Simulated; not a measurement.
# GePH5F2: geometry relaxation

System: GePH5F2.
Method: RKS PBE0-D4/def2-SVP.

The input holds or restrains some coordinates. It belongs to a series of runs on one base structure; here: pulled along the bonds that form and break, towards end A.

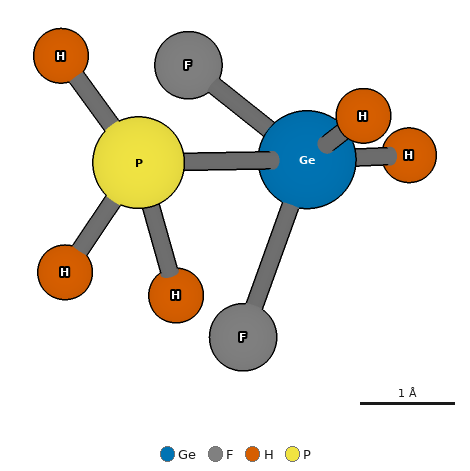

The starting structure (ball-and-stick view, seen at a tilt). Sticks mark near contacts.

The input:
```yaml
crystal:
  periodic: [false, false, false]
  atoms:
    - { symbol: Ge, position_ang: [0.0, 0.0, 0.0] }
    - { symbol: F, position_ang: [0.0, 0.0, 2.03] }
    - { symbol: H, position_ang: [1.4616, 0.0, -0.5162] }
    - { symbol: H, position_ang: [-0.73, 1.2648, -0.5162] }
    - { symbol: F, position_ang: [-0.7913, -1.3709, -0.5594] }
    - { symbol: P, position_ang: [-2.4389, 0.0, 0.8104] }
    - { symbol: H, position_ang: [-3.2053, -0.8853, 0.0071] }
    - { symbol: H, position_ang: [-2.4887, -0.4268, 2.1638] }
    - { symbol: H, position_ang: [-1.1956, 0.0, 1.9332] }
basis:
  gaussian: { orbitals: def2-SVP }
hamiltonian:
  xc: pbe0
  dispersion: d4
relax:
  f_tol: 0.15
  max_steps: 25
  restrain:
    - { distance: [0, 5], at: 3.47, k: 30.0 }
    - { distance: [8, 1], at: 2.12, k: 30.0 }
    - { distance: [0, 1], at: 1.68, k: 30.0 }
    - { distance: [8, 5], at: 1.42, k: 30.0 }
output:
  orbitals: {}
```

Run as:
```bash
dft run input.yaml --threads 2 --pin off --max-ram 3072MiB --backend cpu --events-out ev --progress --plain --runs-dir out
```

Output:
```
The last accepted step is kept in [file] (removed where the run ends without a failure and the disk answers)
Engine: dft, aarch64-unknown-linux-gnu
Functional definition: PBE0
  parameter a = 0.25
  parameter kappa = 0.804
  parameter beta = 0.06672455060314922
  exchange = (1 - a)*pbe_x(kappa = kappa, mu = beta*pi^2/3) + a*exact_x
  correlation = pbe_c(beta = beta)
1073 factors; integrals over basis functions are off by at most 3.3e-4 eV
mean field evaluation 1: about -71286.1554 eV, gradient 4.0e1 eV
mean field evaluation 2: about -71282.7170 eV, gradient 6.3e1 eV
mean field evaluation 4: about -71288.7596 eV, gradient 1.7e0 eV
mean field evaluation 8: about -71288.7797 eV, gradient 9.3e-2 eV
mean field evaluation 16: about -71288.7797 eV, gradient 1.2e-5 eV
mean field -71288.77968717 eV, -2619.8143322331 hartree, gradient 1.2e-5 eV, S^2 0.000000; 0 other end points of the search recorded, 0 dependent functions left out
the calculation of the forces begins
reference -71288.77971171 eV, -2619.8143331349 hartree; 35, 35 occupied and 68, 68 virtual orbitals, 1073 factors
relax step   1: F+E_penalty+E_count = -71288.93568687 eV  Δ(F+E_penalty+E_count) = +0.000e0 eV  max|allowed force component| = 2.932e0 eV/Å  E_restraint = 27.67385473 eV  max|allowed force component, restraints' pulls added| = 3.152e1 eV/Å  Δτ_max = 0.0000 Å  (28 SCF iters, accepted)
  distance Ge 0 - P 5 = 2.5700 Å
  distance H 8 - F 1 = 1.1995 Å
  distance Ge 0 - F 1 = 2.0300 Å
  distance H 8 - P 5 = 1.6753 Å
these checks for a lower state are left out or cut short: starts, cluster_reference, orbital_swaps, neighbouring_geometries, increment
1073 factors; integrals over basis functions are off by at most 3.7e-4 eV
mean field -71289.35558243 eV, -2619.8354959934 hartree, gradient 2.5e-5 eV, S^2 0.000000; 0 other end points of the search recorded, 0 dependent functions left out
[... from here on the field's lines of each further geometry are left out, up to the last ...]
relax step   2: F+E_penalty+E_count = -71289.50837787 eV  Δ(F+E_penalty+E_count) = -5.727e-1 eV  max|allowed force component| = 3.338e0 eV/Å  E_restraint = 12.95151682 eV  max|allowed force component, restraints' pulls added| = 2.325e1 eV/Å  Δτ_max = 0.1948 Å  (34 SCF iters, accepted)
relax step   3: F+E_penalty+E_count = -71290.30777898 eV  Δ(F+E_penalty+E_count) = -7.994e-1 eV  max|allowed force component| = 4.668e0 eV/Å  E_restraint = 3.49222453 eV  max|allowed force component, restraints' pulls added| = 9.932e0 eV/Å  Δτ_max = 0.1949 Å  (33 SCF iters, accepted)
relax step   4: F+E_penalty+E_count = -71291.45042051 eV  Δ(F+E_penalty+E_count) = -1.143e0 eV  max|allowed force component| = 3.298e0 eV/Å  E_restraint = 0.34056425 eV  max|allowed force component, restraints' pulls added| = 3.015e0 eV/Å  Δτ_max = 0.1948 Å  (29 SCF iters, accepted)
relax step   5: F+E_penalty+E_count = -71292.46101450 eV  Δ(F+E_penalty+E_count) = -1.011e0 eV  max|allowed force component| = 1.494e0 eV/Å  E_restraint = 0.04753278 eV  max|allowed force component, restraints' pulls added| = 1.626e0 eV/Å  Δτ_max = 0.1950 Å  (28 SCF iters, accepted)
relax step   6: F+E_penalty+E_count = -71292.93057312 eV  Δ(F+E_penalty+E_count) = -4.696e-1 eV  max|allowed force component| = 1.068e0 eV/Å  E_restraint = 0.02868551 eV  max|allowed force component, restraints' pulls added| = 1.443e0 eV/Å  Δτ_max = 0.1949 Å  (27 SCF iters, accepted)
relax step   7: F+E_penalty+E_count = -71293.12478226 eV  Δ(F+E_penalty+E_count) = -1.942e-1 eV  max|allowed force component| = 1.020e0 eV/Å  E_restraint = 0.01996743 eV  max|allowed force component, restraints' pulls added| = 5.787e-1 eV/Å  Δτ_max = 0.2000 Å  (28 SCF iters, accepted)
relax step   8: F+E_penalty+E_count = -71293.18917209 eV  Δ(F+E_penalty+E_count) = -6.439e-2 eV  max|allowed force component| = 1.061e0 eV/Å  E_restraint = 0.01731969 eV  max|allowed force component, restraints' pulls added| = 2.640e-1 eV/Å  Δτ_max = 0.2000 Å  (27 SCF iters, accepted)
the calculation of the forces begins
reference -71293.06452907 eV, -2619.9717972686 hartree; 35, 35 occupied and 68, 68 virtual orbitals, 1073 factors
relax step   9: F+E_penalty+E_count = -71293.20670438 eV  Δ(F+E_penalty+E_count) = -1.753e-2 eV  max|allowed force component| = 9.873e-1 eV/Å  E_restraint = 0.01466733 eV  max|allowed force component, restraints' pulls added| = 1.237e-1 eV/Å  Δτ_max = 0.2000 Å  (27 SCF iters, accepted)
```

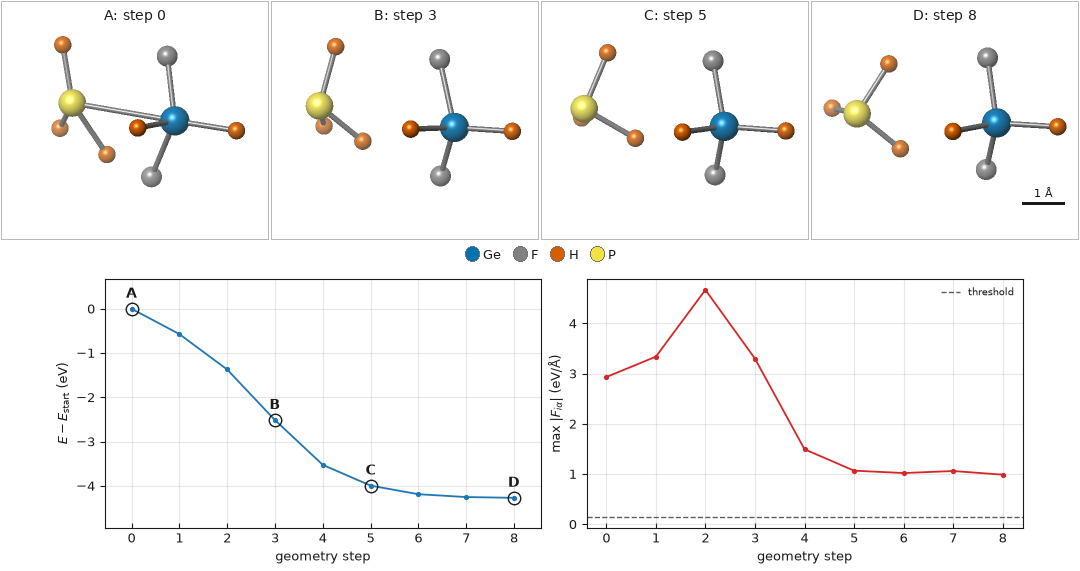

Frames of the restrained relaxation (ball-and-stick view, seen at a tilt) above the curves, on which the letters mark them (the first geometry is step 0 here and step 1 in the log).

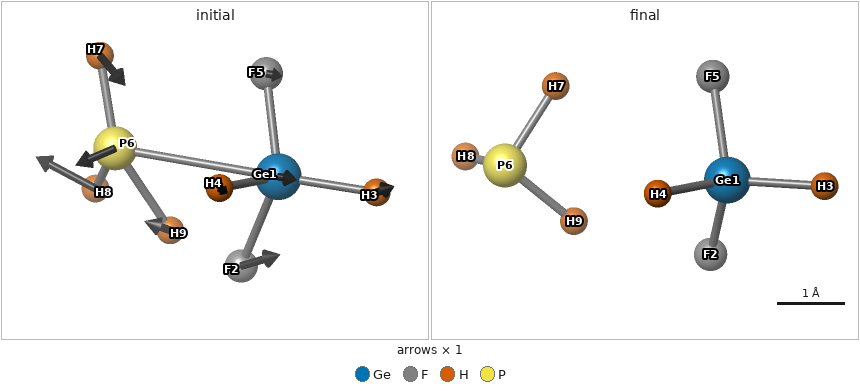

Before (left) and after (right) the restrained relaxation, at one scale (ball-and-stick view, seen at a tilt). The black arrows give the displacements, at true length. Over 8 geometry steps the energy falls by 4.271 eV. The largest force component goes from 2.9 to 0.99 eV/Å. H8 moves most after the best rigid fit: 1.05 Å. Largest moves by element: H 1.05 Å, P 0.68 Å, F 0.68 Å, Ge 0.32 Å. Among the contacts that change: Ge1–P6 2.570 → 3.480 Å, Ge1–F2 2.030 → 1.708 Å, P6–H9 1.675 → 1.427 Å, Ge1–F5 1.679 → 1.733 Å. Bonds break: Ge1–P6 (2.57 → 3.48 Å). Among the angles that change: H7–P6–H9 141.2° → 93.8°, H8–P6–H9 52.2° → 92.6°, H7–P6–H8 109.4° → 92.6°. (Atoms are counted from 1 in the order of the input.)

```
  distance Ge 0 - P 5 = 3.4801 Å
  distance H 8 - F 1 = 2.1273 Å
  distance Ge 0 - F 1 = 1.7079 Å
  distance H 8 - P 5 = 1.4267 Å
1073 factors; integrals over basis functions are off by at most 7.1e-4 eV
mean field -71293.06450393 eV, -2619.9717963447 hartree, gradient 1.5e-5 eV, S^2 0.000000; 1 other end points of the search recorded, 0 dependent functions left out
the calculation of the forces begins
reference -71293.06452907 eV, -2619.9717972686 hartree; 35, 35 occupied and 68, 68 virtual orbitals, 1073 factors
Total energy: -71293.20672952 eV, -2619.9770230389 hartree
Atom 0 at     0.286697     0.049412    -0.128617 Å, force     0.128270    -0.002396    -0.987260 eV/Å
Atom 1 at     0.469982    -0.024711     1.567779 Å, force     0.250933    -0.045313     0.799731 eV/Å
Atom 2 at     1.682855    -0.014736    -0.734057 Å, force     0.119127     0.017613    -0.032048 eV/Å
Atom 3 at    -0.603528     1.234379    -0.500509 Å, force    -0.046683    -0.028135     0.051532 eV/Å
Atom 4 at    -0.510674    -1.421825    -0.578581 Å, force     0.025352     0.003239    -0.001699 eV/Å
Atom 5 at    -2.908398     0.194485     1.242998 Å, force    -0.360377    -0.100012     0.147202 eV/Å
Atom 6 at    -2.654181    -0.913828     0.375464 Å, force     0.024627     0.078965     0.060976 eV/Å
Atom 7 at    -3.520346    -0.637695     2.235356 Å, force    -0.004840     0.095749    -0.059165 eV/Å
Atom 8 at    -1.630607     0.116319     1.872867 Å, force    -0.136408    -0.019709     0.020729 eV/Å
Dipole moment:     0.273513     0.210109    -0.234723 e Å
```

Trajectory as extended XYZ (Å, eV, eV/Å), 9 frames, from step=1 to step=9:
```
9
Properties=species:S:1:pos:R:3:forces:R:3 step=1 energy=-71288.93569
Ge    0.0000    0.0000    0.0000   -0.5083   2.4259   0.6941
F     0.0000    0.0000    2.0300    0.2835   0.3347  -0.3373
H     1.4616    0.0000   -0.5162    0.0594  -0.4426   0.7573
H    -0.7300    1.2648   -0.5162    0.8620   0.2015  -0.2255
F    -0.7913   -1.3709   -0.5594    0.4291  -2.7648  -1.8737
P    -2.4389    0.0000    0.8104   -2.2913   2.9323   0.5767
H    -3.2053   -0.8853    0.0071    0.6259  -1.0755   0.6387
H    -2.4887   -0.4268    2.1638   -1.1490  -0.6357   0.6107
H    -1.1956    0.0000    1.9332    1.6888  -0.9758  -0.8410
9
Properties=species:S:1:pos:R:3:forces:R:3 step=2 energy=-71289.50838
Ge    0.1330    0.0025    0.0112   -3.2128   1.6636   1.5352
F     0.1308    0.0041    1.9560    1.1080  -0.0255  -2.0046
H     1.4844   -0.0055   -0.5143    1.8281  -0.4660  -0.0690
H    -0.7110    1.2597   -0.5143    1.0846  -0.6584   0.3783
F    -0.7652   -1.3673   -0.5649    0.9263  -0.5215  -0.2219
P    -2.6076    0.0413    0.8987   -1.2168   3.3379   0.4942
H    -3.2026   -0.9011    0.0146    1.0157  -1.2602   0.6073
H    -2.5068   -0.4411    2.1897   -1.8142  -1.2135   1.6218
H    -1.3432   -0.0109    1.8760    0.2811  -0.8563  -2.3413
9
Properties=species:S:1:pos:R:3:forces:R:3 step=3 energy=-71290.30778
Ge    0.2313    0.0124    0.0420   -4.6684   1.0706   0.7939
F     0.2985    0.0038    1.8568    0.6333  -0.1726  -1.5913
H     1.5214   -0.0120   -0.5214    2.7814  -0.4541  -0.7351
H    -0.6957    1.2430   -0.5021    1.2442  -0.8970   0.6498
F    -0.7489   -1.3535   -0.5498    1.3096   0.4484   0.4831
P    -2.7513    0.0912    0.9711   -1.3507   2.6103  -0.0616
H    -3.1802   -0.9182    0.0243    1.2626  -0.6774   0.8783
H    -2.5416   -0.4625    2.2166   -2.1210  -1.6305   1.8967
H    -1.5217   -0.0224    1.8153    0.9091  -0.2976  -2.3138
9
Properties=species:S:1:pos:R:3:forces:R:3 step=4 energy=-71291.45042
Ge    0.2763    0.0369    0.0386   -3.2984   0.4123  -1.2809
F     0.4144   -0.0016    1.7529    0.2676  -0.1607   0.4384
H     1.5962   -0.0277   -0.5459    1.7572  -0.3240  -0.5293
H    -0.6553    1.2195   -0.4762    0.8903  -0.4746   0.5095
F    -0.7065   -1.3389   -0.5237    1.1285   0.5199   0.5128
P    -2.9157    0.1544    1.0543   -0.6591   0.7286   0.0600
H    -3.1247   -0.9268    0.0636    0.9415   0.2349   1.1677
H    -2.6424   -0.5214    2.2655   -1.9620  -1.2835   0.9847
H    -1.6304   -0.0126    1.7235    0.9344   0.3472  -1.8631
9
Properties=species:S:1:pos:R:3:forces:R:3 step=5 energy=-71292.46101
Ge    0.2619    0.0568    0.0062   -0.8259  -0.1393  -1.2187
F     0.4698   -0.0103    1.7063    0.0825  -0.0719   0.6665
H     1.6447   -0.0452   -0.5661    0.5441  -0.1131  -0.1970
H    -0.6153    1.2272   -0.4527    0.2435   0.0784   0.1805
F    -0.6483   -1.3506   -0.5064    0.5226   0.2169   0.2400
P    -3.0002    0.1888    1.1260    0.4511  -0.5844   0.5882
H    -3.0629   -0.9136    0.1425    0.4241   0.5224   0.9297
H    -2.8108   -0.6083    2.3114   -1.4937  -0.4802   0.0634
H    -1.6270    0.0370    1.5855    0.0517   0.5711  -1.2525
9
Properties=species:S:1:pos:R:3:forces:R:3 step=6 energy=-71292.93057
Ge    0.2615    0.0580   -0.0158    0.1441  -0.1043  -1.0676
F     0.5070   -0.0151    1.6790    0.0213  -0.0327   0.6930
H     1.6684   -0.0533   -0.5842    0.1322  -0.0261  -0.1355
H    -0.5954    1.2440   -0.4398    0.0668   0.1400   0.0778
F    -0.6149   -1.3614   -0.4988    0.1988  -0.0107   0.0795
P    -3.0067    0.1861    1.1782    0.3874  -0.7966   0.7048
H    -3.0231   -0.9030    0.2052    0.2119   0.4138   0.5784
H    -2.9880   -0.6827    2.3440   -0.7824   0.0919  -0.4028
H    -1.5971    0.1093    1.4849   -0.3801   0.3247  -0.5276
9
Properties=species:S:1:pos:R:3:forces:R:3 step=7 energy=-71293.12478
Ge    0.2544    0.0243   -0.0566    0.3561  -0.0220  -1.0201
F     0.5004   -0.0404    1.6348    0.0954  -0.0963   0.7882
H     1.6637   -0.0166   -0.6452    0.0177  -0.0483  -0.0994
H    -0.6123    1.2276   -0.4110   -0.0649  -0.0011  -0.0305
F    -0.5521   -1.4396   -0.5287    0.0990   0.1349   0.0798
P    -2.9882    0.1972    1.2179   -0.1577  -0.3545   0.3785
H    -2.8653   -0.8639    0.2533    0.1074   0.1932   0.2113
H    -3.1824   -0.7162    2.3114   -0.2879   0.0991  -0.1942
H    -1.6064    0.2095    1.5767   -0.1651   0.0950  -0.1136
9
Properties=species:S:1:pos:R:3:forces:R:3 step=8 energy=-71293.18917
Ge    0.2621    0.0068   -0.0804    0.1835   0.0274  -1.0606
F     0.4736   -0.0729    1.6135    0.2585  -0.0942   0.7526
H     1.6511    0.0112   -0.7246   -0.0025   0.0034   0.0564
H    -0.6816    1.1608   -0.4084    0.0014   0.0279  -0.0256
F    -0.4964   -1.4776   -0.5555    0.0440   0.0005   0.0479
P    -2.9577    0.2217    1.2379   -0.3049  -0.1338   0.1928
H    -2.6759   -0.8093    0.2869    0.0192   0.0649   0.0681
H    -3.3402   -0.7200    2.2483   -0.0741   0.0849  -0.0928
H    -1.6232    0.2611    1.7351   -0.1251   0.0190   0.0611
9
Properties=species:S:1:pos:R:3:forces:R:3 step=9 energy=-71293.20670
Ge    0.2867    0.0494   -0.1286    0.1283  -0.0024  -0.9873
F     0.4700   -0.0247    1.5678    0.2509  -0.0453   0.7997
H     1.6829   -0.0147   -0.7341    0.1191   0.0176  -0.0320
H    -0.6035    1.2344   -0.5005   -0.0467  -0.0281   0.0515
F    -0.5107   -1.4218   -0.5786    0.0254   0.0032  -0.0017
P    -2.9084    0.1945    1.2430   -0.3604  -0.1000   0.1472
H    -2.6542   -0.9138    0.3755    0.0246   0.0790   0.0610
H    -3.5203   -0.6377    2.2354   -0.0048   0.0957  -0.0592
H    -1.6306    0.1163    1.8729   -0.1364  -0.0197   0.0207
```

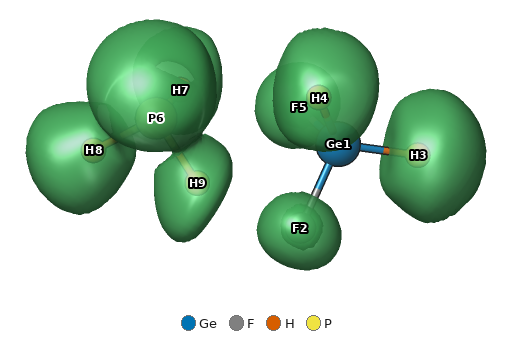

Isosurface of the ELF at 0.75 (green), seen at an oblique angle. Core shells and regions of very low density are left out. Ge–F (1.71 Å): the ELF peaks at about 0.85 in the valence shell of F, 0.5 Å from its nucleus, and is about 0.20 at the midpoint.

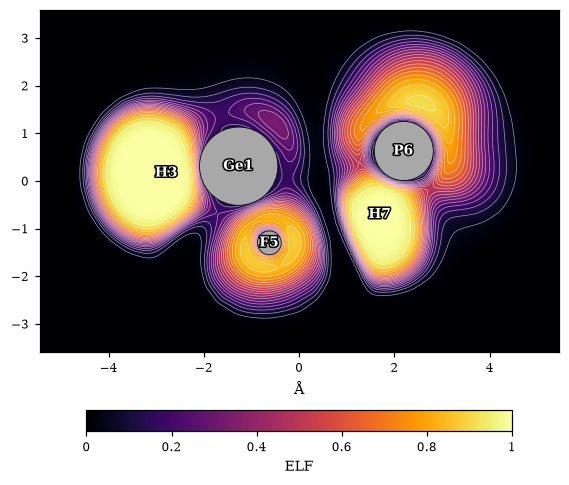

Electron localisation function on the plane of atoms H3, Ge1 and F5. Grey discs, where drawn, cover atomic cores. Atoms in the plane: Ge, H, F and P. Ge–F (1.73 Å): the ELF peaks at about 0.80 in the valence shell of F, 0.5 Å from its nucleus, and is about 0.25 at the midpoint. P–H (1.43 Å): the ELF climbs to about 1 towards the hydrogen, as it does in any bond to H. Ge–H (1.52 Å): the ELF climbs to about 1 towards the hydrogen.

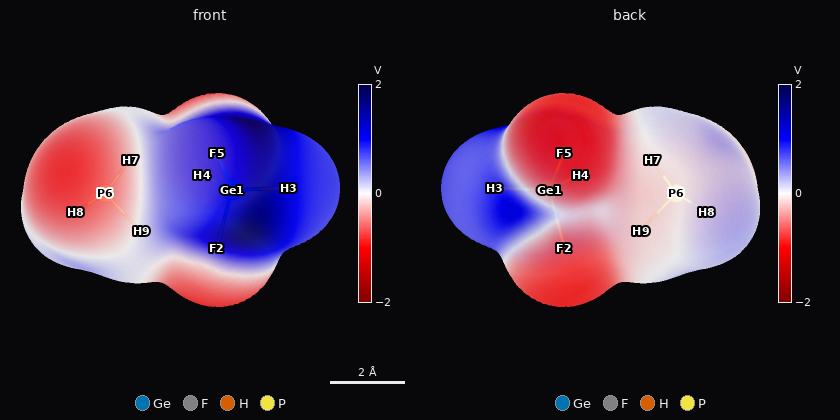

The molecular electrostatic potential painted on the density surface at 0.001 e/bohr³, seen at a tilt and from behind; red is negative and blue positive. A positive charge is drawn to the negative regions and a negative charge to the positive ones.

Summary:

| quantity | value |
| --- | --- |
| outcome | converged under the restraints of the input |
| total energy | −71293.2067 eV |
| mean-field energy | −71293.0645 eV |
| largest force (length of the vector) at the end, held atoms and coordinates included | 0.996 eV/Å |
| hardware | 2 threads of Arm Neoverse V2, 24 GiB of memory available, shared host |
| wall time | 28 s (CPU time 52 s) |
| peak memory | 0.24 GiB |
